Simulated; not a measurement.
## Single-point calculation, with input and output: Ge

Ge (slab, 4 atoms in the cell), set up with DFT, PBE, dispersion d3bj, plane waves, PAW, PAW set soft_1.

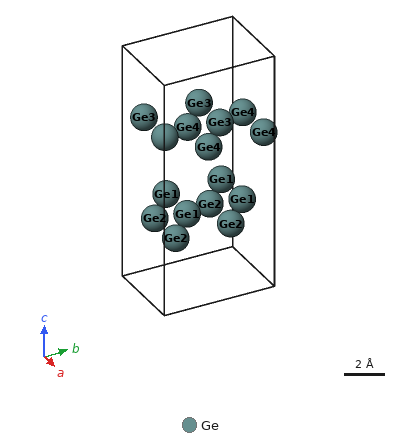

*The structure as given in the input (spheres-only view of the 2 × 2 repeat of the cell, with the vacuum cut short, seen slightly off an axis; atoms are numbered from 1 in the order of the input). An atom can appear more than once, as a periodic image.*

### Input
```yaml
crystal:
  lattice:
    - [4.0226895311, 0.0, 0.0]
    - [-2.0113447656, 3.4837513255, 0.0]
    - [0.0, 0.0, 18.8685220517]
  atoms:
    - { symbol: Ge, position: [0.3333333333, 0.6666666667, 0.2747571332] }
    - { symbol: Ge, position: [0.6666666667, 0.3333333333, 0.2384924472] }
    - { symbol: Ge, position: [0.4444444444, 1.2222222222, 0.5150653573] }
    - { symbol: Ge, position: [0.7777777778, 0.8888888889, 0.4788006714] }
basis:
  ecutwfc: 420
kpoints:
  mp_grid: { grid: [9, 9, 1] }
hamiltonian:
  xc: pbe
  pseudopotentials: { kind: paw, paw: { folder: soft_1 } }
  dispersion: d3bj
scf:
  occupations: { method: gaussian, width: 0.1 }
  max_iter: 75
output:
  forces: true
  eigenvalues: true
efield:
  axis: 3
  dipole_correction: true
  ramp_width: 0.04
accuracy: [1, 2]
```

Run as:
```bash
dft run input.yaml --threads 1 --pin off --max-ram 3072MiB --backend cpu --events-out ev --progress --plain --runs-dir out
```

### What the program printed
```
Error: YAML parse error: error: line 29 column 11: expected string scalar
  --> <input>:29:11
   |
27 |   dipole_correction: true
28 |   ramp_width: 0.04
29 | accuracy: [1, 2]
   |           ^ expected string scalar
```

### What the run reported

- outcome: refused by the program
- hardware: 1 thread of Arm Neoverse V1, 24 GiB of memory available, shared host

A setting was made wrong on purpose: a value of the wrong type (`accuracy`). The program refused the input: “YAML parse error: error: line 29 column 11: expected string scalar --> <input>:29:11 | 27 | dipole_correction: true 28 | ramp_width: 0.04 29 | accuracy: [1, 2] | ^ expected string scalar”

The run behind this (4 atoms in its input) lasted 0.03 s of wall time on one thread of Arm Neoverse V1. The machine was shared with other jobs. The program was a development build.
